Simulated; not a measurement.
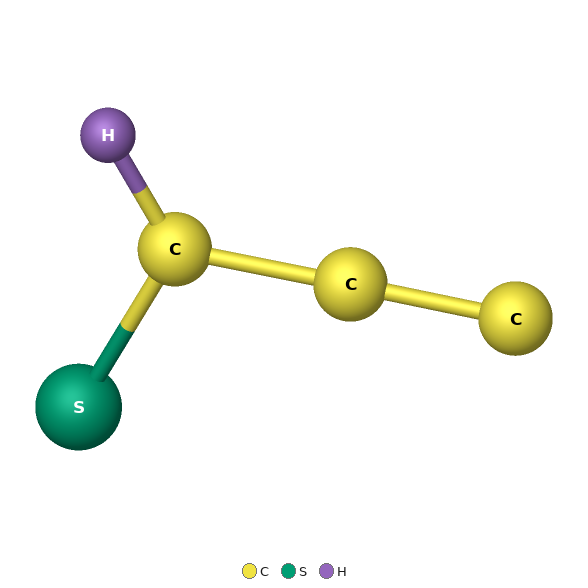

State: neutral, doublet. The geometry was computed by an optimisation with PBE0-D4/def2-TZVP. No frequency run is at hand to confirm it as a minimum. Method: UKS PBE0-D4/def2-TZVPP.

Q: Give the ⟨S²⟩ of the determinant at this level.

A: 0.761.

Q: Estimate the HOMO energy (Kohn–Sham orbital).

A: −8.03 eV.

Timing: the PBE0-D4/def2-TZVPP run behind this (5 atoms in its input) took 7.5 s of wall time on 2 threads of Arm Neoverse V1. The host was shared, so the time is rough. The program was a development build.
